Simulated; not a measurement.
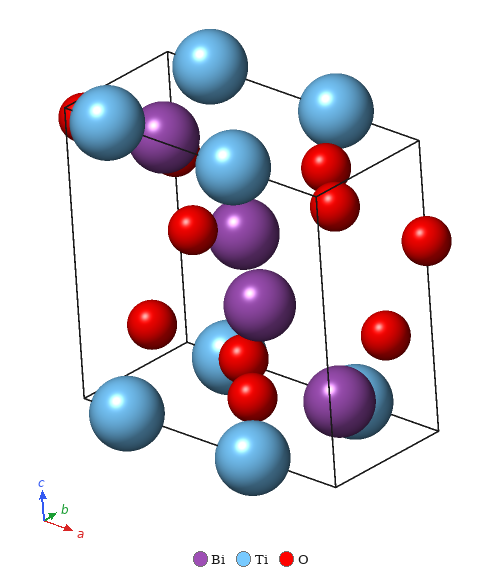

View slightly off an axis, drawn as a spheres-only model. The wireframe shows the simulation cell.

```yaml
crystal:
  lattice:
    - [0.00000, 0.00000, 5.97429]
    - [4.35914, -4.35914, 2.98715]
    - [4.35914, 4.35914, -2.98715]
  atoms:
    - { symbol: Bi, position: [0.32220, 0.85560, 0.50000] }
    - { symbol: Bi, position: [0.17780, 0.50000, 0.85560] }
    - { symbol: Bi, position: [0.67780, 0.14440, 0.50000] }
    - { symbol: Bi, position: [0.82220, 0.50000, 0.14440] }
    - { symbol: Ti, position: [0.16990, 0.00000, 0.00000] }
    - { symbol: Ti, position: [0.66990, 0.00000, 0.00000] }
    - { symbol: O, position: [0.24800, 0.11200, 0.30800] }
    - { symbol: O, position: [0.36000, 0.69200, 0.11200] }
    - { symbol: O, position: [0.05200, 0.88800, 0.69200] }
    - { symbol: O, position: [0.94000, 0.30800, 0.88800] }
    - { symbol: O, position: [0.74800, 0.69200, 0.88800] }
    - { symbol: O, position: [0.86000, 0.88800, 0.30800] }
    - { symbol: O, position: [0.55200, 0.30800, 0.11200] }
    - { symbol: O, position: [0.44000, 0.11200, 0.69200] }
```

Results below were computed with DFT, PAW plane waves, PBEsol; the settings were plane-wave cutoff 420 eV, Brillouin-zone sampling on a 7×6×6 mesh, Fermi-Dirac smearing of 0.1 eV, no spin polarisation.

Q: What are the atomic charges by Bader's partition?

A: Ti +1.54 e; Bi +1.63 e; O -1.20 e.

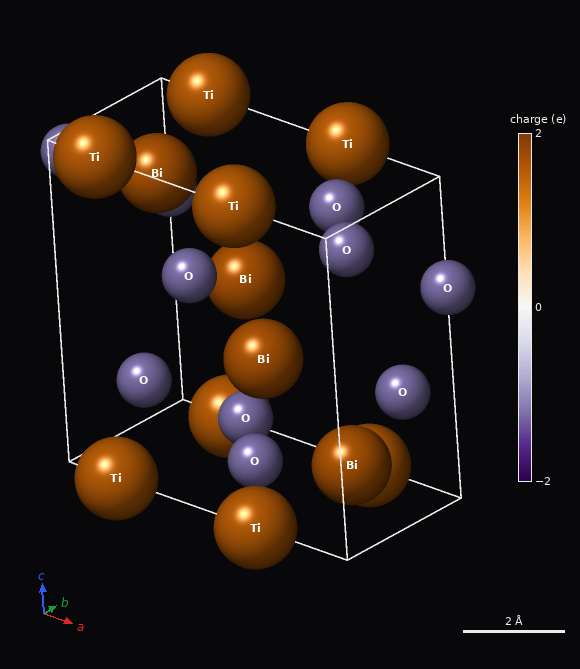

The atoms coloured by those charges.

Note that this is a generated cell, made by putting these elements into a known structure type (the compound may or may not exist in this form), and that it hasn't been relaxed. It went into a calculation with the program.

At this level of theory the cell isn't at rest (force components up to 2.0 eV/Å), so its distances can differ from those at equilibrium, the more so the softer the solid.

The run behind this (14 atoms in its input) took 3.4 min (wall time) on one thread (processor not recorded). The program was a development build.
